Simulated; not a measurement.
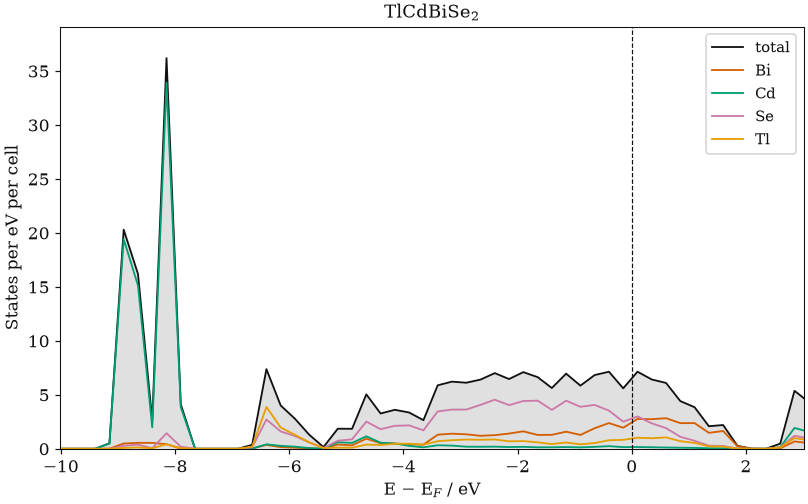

Write a caption that states what the plot shows.

Density of states of TlCdBiSe₂, space group C2/m, 10 atoms in the cell. Computed with an electronic-structure code: DFT with PBE, PAW plane waves, no spin polarisation, 7×7×3 k mesh, 420 eV cutoff, Fermi-Dirac smearing of 0.017 eV. Energies are counted from the Fermi level. The partial curves are projected on Löwdin-orthogonalised atomic shells.

It is a metal. The density of states at the Fermi level is about 6.4 per eV and cell (mean within 0.25 eV), or 0.64 per atom. By projected weight, the states within 0.3 eV of the Fermi level are Se (45 %), Bi (40 %) and Tl (15 %). The tallest peak in the window is at −8.2 eV; by projected weight it is Cd almost alone.

The structure was built from a prototype or by substitution, so it need not be a known phase. The atoms aren't at rest in this cell (largest force 1.8 eV/Å), so the relaxed material can differ. The cell is at 5 GPa in this functional. Spin-orbit coupling is left out, which matters for Bi and Tl.

Timing: the run behind this (10 atoms in its input) took 3.3 min on one thread (processor not recorded). The program was a development build.
